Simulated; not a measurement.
# ClH6N3Ti: molecular dynamics

The plan is to follow the molecule's vibrations and see whether its bonds hold. The start is relaxed first. Runs: 100 steps of 0.25 fs under a Langevin thermostat at 500 K; 100 steps of 0.25 fs at constant energy, with velocities drawn for 300 K; 40 steps of 2 fs under a Nosé-Hoover thermostat at 700 K.

Program: an electronic-structure code. Level of theory: RKS PBE-D4/def2-SVP. These are calculated values, not measurements.

## Step 1: The system as given

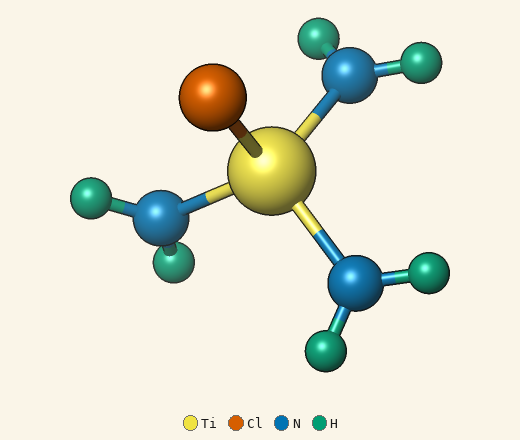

Start, viewed from a chosen angle; titanium yellow, chlorine orange, nitrogen blue, hydrogen teal.

Coordinates:

```xyz
11

Ti    0.0000    0.0000    0.0000
Cl    0.0000    0.0000    2.3700
N     1.9426    0.0000   -0.6860
H     2.4408   -0.9180   -0.8667
H     2.4438    0.9180   -0.8582
N    -0.9703    1.6810   -0.6860
H    -1.9904    1.6258   -0.9687
H    -0.4498    2.6017   -0.7565
N    -0.9703   -1.6810   -0.6860
H    -1.5052   -2.2973   -0.0095
H    -0.9349   -1.9302   -1.7156
```

## Step 2: Preparing the start

The input, input.yaml:

```yaml
crystal:
  periodic: [false, false, false]
  atoms:
    - { symbol: Ti, position_ang: [0.0, 0.0, 0.0] }
    - { symbol: Cl, position_ang: [0.0, 0.0, 2.37] }
    - { symbol: "N", position_ang: [1.9426, 0.0, -0.686] }
    - { symbol: H, position_ang: [2.4408, -0.918, -0.8667] }
    - { symbol: H, position_ang: [2.4438, 0.918, -0.8582] }
    - { symbol: "N", position_ang: [-0.9703, 1.681, -0.686] }
    - { symbol: H, position_ang: [-1.9904, 1.6258, -0.9687] }
    - { symbol: H, position_ang: [-0.4498, 2.6017, -0.7565] }
    - { symbol: "N", position_ang: [-0.9703, -1.681, -0.686] }
    - { symbol: H, position_ang: [-1.5052, -2.2973, -0.0095] }
    - { symbol: H, position_ang: [-0.9349, -1.9302, -1.7156] }
basis:
  gaussian: { orbitals: def2-SVP }
hamiltonian:
  xc: pbe
  dispersion: d4
relax:
  f_tol: 0.02
  max_steps: 40
```

Started as:

```
$ dft run input.yaml --threads 2 --pin off --max-ram 3072MiB --backend cpu --events-out ev --progress --plain --runs-dir out
```

Output, shortened:

```text
Warning: RAYON_NUM_THREADS=2 ignored (pool sized by the plan → 2); use --threads N
[...]
Functional definition: PBE
[...]
1439 factors; their error is unknown
[...]
mean field -40182.32885880 eV, -1476.6733490000 hartree, gradient 1.3e-5 eV, S^2 0.000000; 0 other end points of the search recorded, 0 dependent functions left out
[...]
reference -40182.32895639 eV, -1476.6733525865 hartree; 33, 33 occupied and 88, 88 virtual orbitals, 1439 factors
relax step   1: F+E_penalty+E_count = -40182.56635071 eV  Δ(F+E_penalty+E_count) = +0.000e0 eV  max|allowed force component| = 2.176e0 eV/Å  Δτ_max = 0.0000 Å  (51 SCF iters, accepted)
[...]
relax step   7: F+E_penalty+E_count = -40184.03245860 eV  Δ(F+E_penalty+E_count) = -7.182e-3 eV  max|allowed force component| = 3.891e-2 eV/Å  Δτ_max = 0.0905 Å  (32 SCF iters, accepted)
[...]
relax step   8: F+E_penalty+E_count = -40184.03356723 eV  Δ(F+E_penalty+E_count) = -1.109e-3 eV  max|allowed force component| = 1.394e-2 eV/Å  Δτ_max = 0.0363 Å  (32 SCF iters, accepted)
1439 factors; their error is unknown
mean field -40183.76327013 eV, -1476.7260626442 hartree, gradient 1.7e-5 eV, S^2 0.000000; 1 other end points of the search recorded, 0 dependent functions left out
[...]
reference -40183.76336262 eV, -1476.7260660432 hartree; 33, 33 occupied and 88, 88 virtual orbitals, 1439 factors
Total energy: -40184.03365972 eV, -1476.7359992786 hartree
Atom 0 at     0.019154    -0.014680     0.012475 Å, force    -0.000960     0.001194    -0.013938 eV/Å
Atom 1 at     0.120503    -0.086074     2.258064 Å, force     0.001943     0.000151     0.009354 eV/Å
Atom 2 at     1.721599    -0.014883    -0.775576 Å, force    -0.005356    -0.002448     0.002167 eV/Å
Atom 3 at     2.471163    -0.639382    -0.453161 Å, force     0.004051    -0.000023     0.001612 eV/Å
Atom 4 at     2.094826     0.661957    -1.447649 Å, force     0.001293    -0.000232    -0.000318 eV/Å
Atom 5 at    -0.854838     1.525270    -0.607118 Å, force     0.005417    -0.003464     0.000827 eV/Å
Atom 6 at    -1.648334     1.577414    -1.252692 Å, force    -0.002534    -0.003325     0.002490 eV/Å
Atom 7 at    -0.672054     2.451147    -0.200489 Å, force    -0.002873     0.003264    -0.000743 eV/Å
Atom 8 at    -0.901591    -1.486215    -0.699181 Å, force     0.001535     0.006363     0.000610 eV/Å
Atom 9 at    -1.775141    -1.833809    -0.284494 Å, force    -0.002678    -0.000879    -0.000435 eV/Å
Atom 10 at    -0.568986    -2.140745    -1.413380 Å, force     0.000161    -0.000602    -0.001626 eV/Å
Dipole moment:    -0.026283     0.019797    -0.630009 e Å
```

It took 24 s on 2 threads of Arm Neoverse V2, shared host; peak memory 0.18 GiB.

The steps of the relaxation:

```tsv
step	energy from step 1 (eV)	largest force component (eV/Å)
1	0.0000	2.1763
2	-1.2345	0.7925
3	-1.3179	0.5555
4	-1.3751	0.3600
5	-1.4162	0.6816
6	-1.4589	0.1499
7	-1.4661	0.0389
8	-1.4672	0.0139
```

Step 1 is the start.

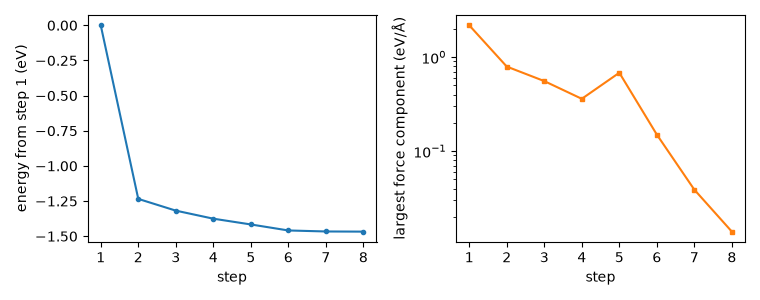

How energy and force went from step to step.

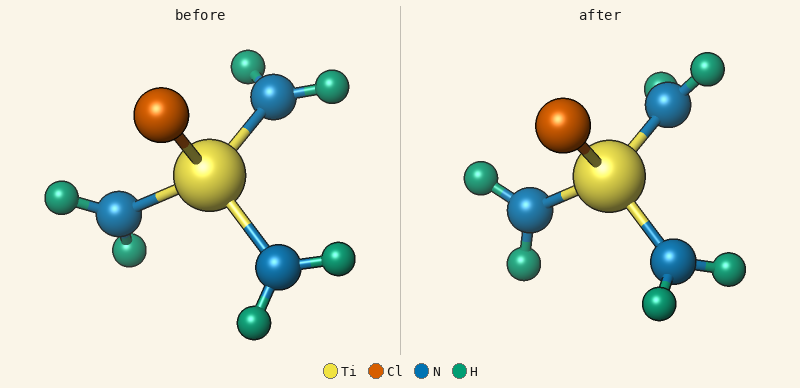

The structure before (left) and after (right), drawn at the same scale.

After: Bond lengths: Ti1–Cl2 2.249 Å, Ti1–N3 1.876 Å, N3–H4 1.028 Å, N3–H5 1.024 Å, Ti1–N6 1.876 Å, N6–H7 1.024 Å, N6–H8 1.028 Å, Ti1–N9 1.876 Å, N9–H10 1.028 Å, N9–H11 1.024 Å. Angles (14 of 15 angles, heavy atoms first): Cl2–Ti1–N3 112.2°, Cl2–Ti1–N6 112.1°, Cl2–Ti1–N9 112.1°, N3–Ti1–N6 106.5°, N3–Ti1–N9 106.6°, N6–Ti1–N9 106.9°, Ti1–N3–H4 122.0°, Ti1–N3–H5 127.3°, Ti1–N6–H7 127.7°, Ti1–N6–H8 121.7°, Ti1–N9–H10 122.0°, Ti1–N9–H11 127.3°, H4–N3–H5 110.0°, H7–N6–H8 110.0°.

## Step 3: Run 1

100 steps of 0.25 fs under a Langevin thermostat at 500 K, from the relaxed start.

The input, input.yaml:

```yaml
crystal:
  periodic: [false, false, false]
  atoms:
    - { symbol: Ti, position_ang: [0.019154, -0.01468, 0.012475] }
    - { symbol: Cl, position_ang: [0.120503, -0.086074, 2.258064] }
    - { symbol: "N", position_ang: [1.721599, -0.014883, -0.775576] }
    - { symbol: H, position_ang: [2.471163, -0.639382, -0.453161] }
    - { symbol: H, position_ang: [2.094826, 0.661957, -1.447649] }
    - { symbol: "N", position_ang: [-0.854838, 1.52527, -0.607118] }
    - { symbol: H, position_ang: [-1.648334, 1.577414, -1.252692] }
    - { symbol: H, position_ang: [-0.672054, 2.451147, -0.200489] }
    - { symbol: "N", position_ang: [-0.901591, -1.486215, -0.699181] }
    - { symbol: H, position_ang: [-1.775141, -1.833809, -0.284494] }
    - { symbol: H, position_ang: [-0.568986, -2.140745, -1.41338] }
basis:
  gaussian: { orbitals: def2-SVP }
hamiltonian:
  xc: pbe
  dispersion: d4
md:
  timestep: 0.25
  n_steps: 100
  ensemble: nvt_langevin
  temperature: 500.0
  initial_velocities: maxwell_boltzmann
  seed: 526529
  friction: 0.001
```

Started as:

```
$ dft run input.yaml --threads 2 --pin off --max-ram 3072MiB --backend cpu --events-out ev --progress --plain --runs-dir out
```

Output, shortened:

```text
Warning: RAYON_NUM_THREADS=2 ignored (pool sized by the plan → 2); use --threads N
[...]
[... 1 set-up line as earlier in the session ...]
[...]
1439 factors; their error is unknown
[...]
mean field -40183.76327193 eV, -1476.7260627103 hartree, gradient 1.5e-5 eV, S^2 0.000000; 0 other end points of the search recorded, 0 dependent functions left out
[...]
reference -40183.76336442 eV, -1476.7260661094 hartree; 33, 33 occupied and 88, 88 virtual orbitals, 1439 factors
md step     0: t =     0.00 fs  T =   454.5 K  F+E_penalty+E_count = -40184.03356905 eV  E_kin = 0.646300 eV  (46 SCF iters)
[...]
md step    12: t =     3.00 fs  T =   339.0 K  F+E_penalty+E_count = -40183.87143783 eV  E_kin = 0.481991 eV  (33 SCF iters)
[...]
md step    24: t =     6.00 fs  T =   327.0 K  F+E_penalty+E_count = -40183.84610145 eV  E_kin = 0.465001 eV  (35 SCF iters)
[...]
md step    36: t =     9.00 fs  T =   293.6 K  F+E_penalty+E_count = -40183.79995963 eV  E_kin = 0.417452 eV  (35 SCF iters)
[...]
md step    47: t =    11.75 fs  T =   185.5 K  F+E_penalty+E_count = -40183.64890446 eV  E_kin = 0.263744 eV  (34 SCF iters)
md step    48: t =    12.00 fs  T =   179.9 K  F+E_penalty+E_count = -40183.64075258 eV  E_kin = 0.255854 eV  (34 SCF iters)
```

## Step 4: The output, continued: dynamics from the start

Output, continued, shortened:

```text
md step    49: t =    12.25 fs  T =   178.8 K  F+E_penalty+E_count = -40183.63727329 eV  E_kin = 0.254197 eV  (34 SCF iters)
[...]
md step    62: t =    15.50 fs  T =   187.8 K  F+E_penalty+E_count = -40183.66148735 eV  E_kin = 0.266987 eV  (35 SCF iters)
[...]
md step    75: t =    18.75 fs  T =   194.8 K  F+E_penalty+E_count = -40183.68642193 eV  E_kin = 0.276968 eV  (35 SCF iters)
[...]
md step    88: t =    22.00 fs  T =   160.3 K  F+E_penalty+E_count = -40183.62924814 eV  E_kin = 0.227948 eV  (35 SCF iters)
[...]
md step    99: t =    24.75 fs  T =   194.2 K  F+E_penalty+E_count = -40183.69838570 eV  E_kin = 0.276148 eV  (36 SCF iters)
[...]
md step   100: t =    25.00 fs  T =   189.3 K  F+E_penalty+E_count = -40183.68737832 eV  E_kin = 0.269139 eV  (24 SCF iters)
Total energy: -40183.68747196 eV, -1476.7232771128 hartree
[...]
Atom 1 at     0.052813    -0.077581     2.258224 Å, force    -0.028688    -0.104756    -0.393483 eV/Å
Atom 2 at     1.767681     0.023062    -0.652982 Å, force    -0.175571    -1.212253     1.173994 eV/Å
Atom 3 at     2.292593    -0.718750    -0.117877 Å, force    -0.209715     0.684401    -0.574606 eV/Å
Atom 4 at     2.358295     0.484988    -1.311644 Å, force     0.677055     0.544967    -0.749552 eV/Å
Atom 5 at    -0.864621     1.549210    -0.564988 Å, force    -1.558378    -0.454791     0.041530 eV/Å
Atom 6 at    -1.909642     1.641344    -0.505464 Å, force     0.915438    -0.094756    -0.295161 eV/Å
Atom 7 at    -0.461161     2.474509    -0.571977 Å, force     0.388090     0.696456     0.097285 eV/Å
Atom 8 at    -0.789425    -1.562607    -0.760511 Å, force     0.318314     0.847140     0.138477 eV/Å
Atom 9 at    -1.565461    -2.055479    -0.330843 Å, force    -0.424888    -0.215287     0.150258 eV/Å
Atom 10 at    -0.662479    -1.854781    -1.732419 Å, force     0.092593    -0.175454    -0.002762 eV/Å
Dipole moment:     0.004481     0.084426    -0.631106 e Å
```

Run time: 4.5 min. Hardware: 2 threads of Arm Neoverse V2, shared host; peak memory 0.18 GiB.

## Step 5: The trajectory

One step in 8; energies are changes from step 0:

```tsv
time (fs)	T (K)	potential energy change (meV/atom)
0.0	455	0.0
2.0	358	12.0
4.0	362	12.1
6.0	327	17.0
8.0	263	25.3
10.0	281	23.0
12.0	180	35.7
14.0	204	30.9
16.0	160	37.2
18.0	166	35.4
20.0	190	33.1
22.0	160	36.8
24.0	216	29.1
25.0	189	31.5
```

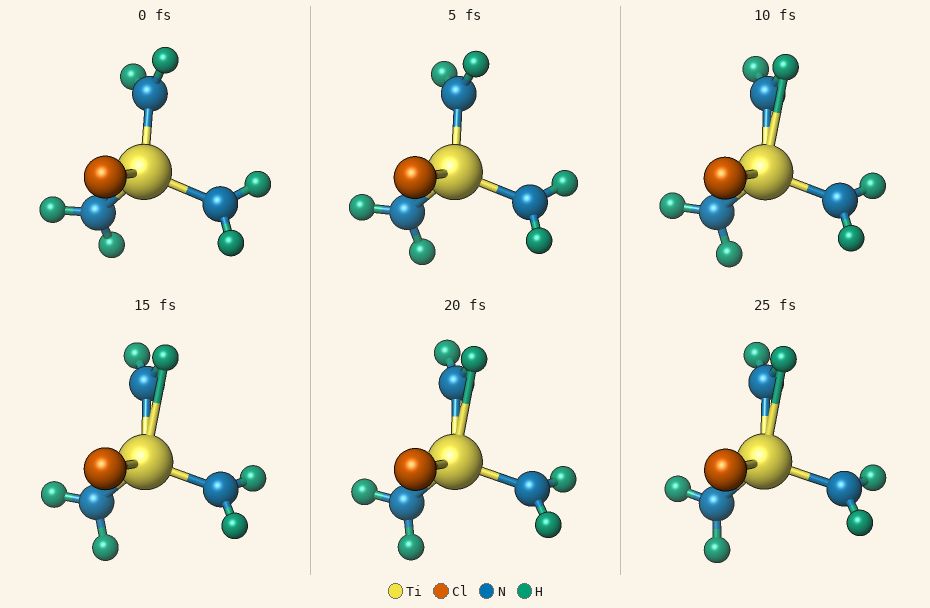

Six frames of the run, seen from a chosen angle. Sticks join atoms within a bonding distance in each frame.

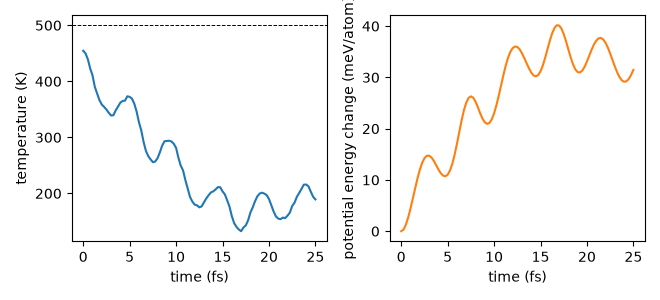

Time series of the run, each on its own scale. The dashed line is the set temperature.

## Step 6: Positions and forces

Extended XYZ, with forces in eV/Å:

```xyz
11
time_fs=3.0 T=339 dE=0.1621
Ti    0.015   -0.022    0.003    0.380    0.690    0.447
Cl    0.114   -0.084    2.262   -0.011   -0.042   -0.106
N     1.723   -0.008   -0.756    0.702    1.094   -1.288
H     2.417   -0.675   -0.386    0.094    0.222   -0.215
H     2.143    0.676   -1.480   -0.669   -1.394    1.454
N    -0.847    1.535   -0.608    0.638    0.885    0.698
H    -1.725    1.512   -1.112   -0.439    0.193   -0.319
H    -0.634    2.509   -0.246   -0.326   -1.196   -0.446
N    -0.875   -1.485   -0.700   -0.826   -0.778   -0.178
H    -1.762   -1.823   -0.239    0.925    0.115   -0.692
H    -0.546   -2.072   -1.494   -0.467    0.212    0.645
11
time_fs=6.2 T=312 dE=0.2128
Ti    0.011   -0.029   -0.007    0.814    1.355    0.824
Cl    0.107   -0.084    2.266   -0.031   -0.081   -0.254
N     1.729    0.006   -0.741   -0.759   -1.491    1.386
H     2.372   -0.699   -0.332   -0.010    0.366   -0.302
H     2.155    0.591   -1.410    0.888    1.014   -1.155
N    -0.836    1.549   -0.604   -1.454   -1.436   -0.641
H    -1.821    1.466   -0.982    1.187    0.379    0.309
H    -0.619    2.493   -0.329    0.090    0.807    0.262
N    -0.850   -1.486   -0.701    0.249    0.057   -0.493
H    -1.682   -1.818   -0.246   -0.800   -0.593    0.139
H    -0.563   -1.982   -1.542   -0.176   -0.376   -0.075
11
time_fs=9.5 T=293 dE=0.2324
Ti    0.010   -0.032   -0.015    1.093    1.833    1.188
Cl    0.099   -0.084    2.268   -0.045   -0.109   -0.347
N     1.731    0.010   -0.719   -0.218    0.076   -0.253
H     2.328   -0.700   -0.300    0.486   -0.290    0.117
H     2.244    0.564   -1.408   -0.024    0.061    0.017
N    -0.836    1.553   -0.600    0.036   -0.620    0.103
H    -1.823    1.456   -0.829   -0.344    0.260   -0.315
H    -0.598    2.525   -0.393    0.015    0.069    0.110
N    -0.824   -1.487   -0.705   -0.772   -0.544   -0.166
H    -1.659   -1.859   -0.250   -0.223   -0.262   -0.100
H    -0.604   -1.924   -1.590   -0.002   -0.475   -0.354
11
time_fs=12.5 T=175 dE=0.3953
Ti    0.010   -0.031   -0.020    1.127    1.905    1.385
Cl    0.091   -0.084    2.268   -0.053   -0.119   -0.399
N     1.730    0.014   -0.700    1.460    0.651   -1.394
H     2.315   -0.715   -0.263    0.127    0.030   -0.035
H     2.335    0.550   -1.409   -1.190   -0.829    1.248
N    -0.837    1.552   -0.597    0.606    0.773    0.302
H    -1.837    1.468   -0.713   -0.766    0.191   -0.378
H    -0.580    2.565   -0.444   -0.223   -1.197   -0.051
N    -0.805   -1.490   -0.710   -1.895   -2.004   -0.976
H    -1.664   -1.915   -0.260    0.918    0.421   -0.575
H    -0.640   -1.912   -1.654   -0.109    0.178    0.875
11
time_fs=15.5 T=188 dE=0.3721
Ti    0.011   -0.026   -0.024    0.996    1.560    1.297
Cl    0.082   -0.082    2.268   -0.060   -0.119   -0.465
N     1.736    0.021   -0.689    0.314   -1.247    0.785
H     2.315   -0.721   -0.229   -0.359    0.378   -0.174
H     2.346    0.483   -1.333    0.412    0.764   -0.800
N    -0.836    1.557   -0.592   -1.708   -1.060   -0.047
H    -1.890    1.489   -0.629    1.072    0.238   -0.249
H    -0.572    2.526   -0.493    0.281    0.639    0.186
N    -0.796   -1.502   -0.719   -0.646   -0.790   -0.754
H    -1.609   -1.942   -0.306   -0.570   -0.224    0.389
H    -0.677   -1.887   -1.657    0.267   -0.140   -0.167
11
time_fs=18.8 T=195 dE=0.3471
Ti    0.016   -0.018   -0.025    0.638    0.939    1.086
Cl    0.071   -0.080    2.266   -0.052   -0.115   -0.481
N     1.743    0.022   -0.673    0.158   -0.094   -0.149
H     2.292   -0.699   -0.210    0.274   -0.498    0.389
H     2.383    0.468   -1.321    0.004    0.509   -0.437
N    -0.844    1.554   -0.584   -0.483   -0.182    0.061
H    -1.872    1.530   -0.564   -0.027    0.108   -0.299
H    -0.538    2.530   -0.525    0.146   -0.015    0.115
N    -0.789   -1.520   -0.733   -0.645   -0.311   -0.030
H    -1.594   -1.992   -0.328   -0.396   -0.090    0.384
H    -0.697   -1.871   -1.676    0.382   -0.251   -0.640
11
time_fs=22.0 T=160 dE=0.4043
Ti    0.021   -0.008   -0.025    0.274    0.182    0.802
Cl    0.062   -0.079    2.262   -0.041   -0.109   -0.434
N     1.752    0.022   -0.659    1.592    0.540   -1.214
H     2.287   -0.711   -0.162    0.089    0.068   -0.074
H     2.413    0.499   -1.352   -1.210   -0.652    1.086
N    -0.855    1.549   -0.574    0.594    1.016   -0.001
H    -1.864    1.588   -0.524   -0.786    0.050   -0.250
H    -0.494    2.537   -0.552   -0.179   -0.994    0.092
N    -0.786   -1.541   -0.746   -1.236   -0.980   -0.707
H    -1.609   -2.047   -0.316    0.863    0.621   -0.442
H    -0.682   -1.869   -1.743    0.039    0.258    1.143
11
time_fs=25.0 T=189 dE=0.3462
Ti    0.026    0.001   -0.022    0.006   -0.516    0.414
Cl    0.053   -0.078    2.258   -0.029   -0.105   -0.394
N     1.768    0.023   -0.653   -0.176   -1.212    1.174
H     2.293   -0.719   -0.118   -0.210    0.684   -0.575
H     2.358    0.485   -1.312    0.677    0.545   -0.750
N    -0.865    1.549   -0.565   -1.558   -0.455    0.042
H    -1.910    1.641   -0.505    0.915   -0.095   -0.295
H    -0.461    2.474   -0.572    0.388    0.697    0.097
N    -0.789   -1.563   -0.760    0.318    0.847    0.139
H    -1.565   -2.055   -0.331   -0.425   -0.215    0.150
H    -0.662   -1.855   -1.732    0.093   -0.175   -0.003
```

On run 1: Against a set 500 K the second half averages 181 K with a spread of 23 K; 34 meV/atom has gone into potential energy, and a thermostat that acts over some 1000 fs has not made it up in 25 fs. The bonding pattern survives the run.

## Step 7: Run 2

100 steps of 0.25 fs at constant energy, with velocities drawn for 300 K, from the relaxed start. H is given a mass of 10 u.

input.yaml: that of step 3 with these lines changed.

```diff
@@ -22,6 +22,6 @@
   n_steps: 100
-  ensemble: nvt_langevin
-  temperature: 500.0
+  ensemble: nve
+  temperature: 300.0
   initial_velocities: maxwell_boltzmann
-  seed: 526529
-  friction: 0.001
+  seed: 560019
+  masses: [{ species: H, mass: 10.0 }]
```

Started as:

```
$ dft run input.yaml --threads 2 --pin off --max-ram 3072MiB --backend cpu --events-out ev --progress --plain --runs-dir out
```

Output, shortened:

```text
Warning: RAYON_NUM_THREADS=2 ignored (pool sized by the plan → 2); use --threads N
[...]
[... 1 set-up line as earlier in the session ...]
[...]
1439 factors; their error is unknown
[...]
mean field -40183.76327193 eV, -1476.7260627103 hartree, gradient 1.5e-5 eV, S^2 0.000000; 0 other end points of the search recorded, 0 dependent functions left out
[...]
reference -40183.76336442 eV, -1476.7260661094 hartree; 33, 33 occupied and 88, 88 virtual orbitals, 1439 factors
md step     0: t =     0.00 fs  T =   300.0 K  F+E_penalty+E_count = -40184.03356905 eV  E_kin = 0.349002 eV  conserved = -40183.68456706 eV  (46 SCF iters)
[...]
md step    12: t =     3.00 fs  T =   250.8 K  F+E_penalty+E_count = -40183.97633439 eV  E_kin = 0.291823 eV  conserved = -40183.68451094 eV  (27 SCF iters)
[...]
md step    24: t =     6.00 fs  T =   193.5 K  F+E_penalty+E_count = -40183.90953100 eV  E_kin = 0.225075 eV  conserved = -40183.68445574 eV  (26 SCF iters)
[...]
md step    36: t =     9.00 fs  T =   215.4 K  F+E_penalty+E_count = -40183.93513363 eV  E_kin = 0.250625 eV  conserved = -40183.68450863 eV  (26 SCF iters)
[...]
md step    48: t =    12.00 fs  T =   235.4 K  F+E_penalty+E_count = -40183.95835076 eV  E_kin = 0.273801 eV  conserved = -40183.68455025 eV  (24 SCF iters)
md step    49: t =    12.25 fs  T =   233.7 K  F+E_penalty+E_count = -40183.95641432 eV  E_kin = 0.271864 eV  conserved = -40183.68454988 eV  (34 SCF iters)
```

## Step 8: The log goes on: dynamics from the start

Output, continued, shortened:

```text
md step    50: t =    12.50 fs  T =   231.4 K  F+E_penalty+E_count = -40183.95378937 eV  E_kin = 0.269241 eV  conserved = -40183.68454866 eV  (34 SCF iters)
[...]
md step    62: t =    15.50 fs  T =   173.0 K  F+E_penalty+E_count = -40183.88578893 eV  E_kin = 0.201295 eV  conserved = -40183.68449367 eV  (27 SCF iters)
[...]
md step    74: t =    18.50 fs  T =   139.1 K  F+E_penalty+E_count = -40183.84626119 eV  E_kin = 0.161801 eV  conserved = -40183.68446049 eV  (26 SCF iters)
[...]
md step    86: t =    21.50 fs  T =   179.4 K  F+E_penalty+E_count = -40183.89326799 eV  E_kin = 0.208741 eV  conserved = -40183.68452725 eV  (27 SCF iters)
[...]
md step    98: t =    24.50 fs  T =   189.6 K  F+E_penalty+E_count = -40183.90512749 eV  E_kin = 0.220577 eV  conserved = -40183.68455002 eV  (27 SCF iters)
[...]
Atom 1 at     0.088969    -0.035997     2.237314 Å, force     0.079510    -0.152806     0.064103 eV/Å
Atom 2 at     1.695479    -0.006110    -0.813197 Å, force     0.139295    -0.499011     0.182960 eV/Å
Atom 3 at     2.393415    -0.728010    -0.553469 Å, force    -0.078054     0.421689    -0.257035 eV/Å
Atom 4 at     2.059416     0.717306    -1.438586 Å, force     0.188722    -0.113066     0.052812 eV/Å
Atom 5 at    -0.765049     1.588517    -0.505624 Å, force     0.408722     0.122564     0.489302 eV/Å
Atom 6 at    -1.464121     1.492781    -1.225821 Å, force    -0.672615     0.180372    -0.604833 eV/Å
Atom 7 at    -0.756904     2.545184    -0.105796 Å, force     0.038468    -0.553576    -0.165794 eV/Å
Atom 8 at    -0.964744    -1.480562    -0.766593 Å, force    -0.108532     0.224954     0.574607 eV/Å
Atom 9 at    -1.756186    -1.941551    -0.281818 Å, force     0.232254     0.198268    -0.210429 eV/Å
Atom 10 at    -0.445883    -2.173716    -1.300834 Å, force     0.041823    -0.316156    -0.334658 eV/Å
Dipole moment:     0.044363    -0.047115    -0.555061 e Å
```

Wall time 4.1 min (2 threads of Arm Neoverse V2, shared host); peak memory 0.19 GiB.

(Part 1 of 2 ends here.)
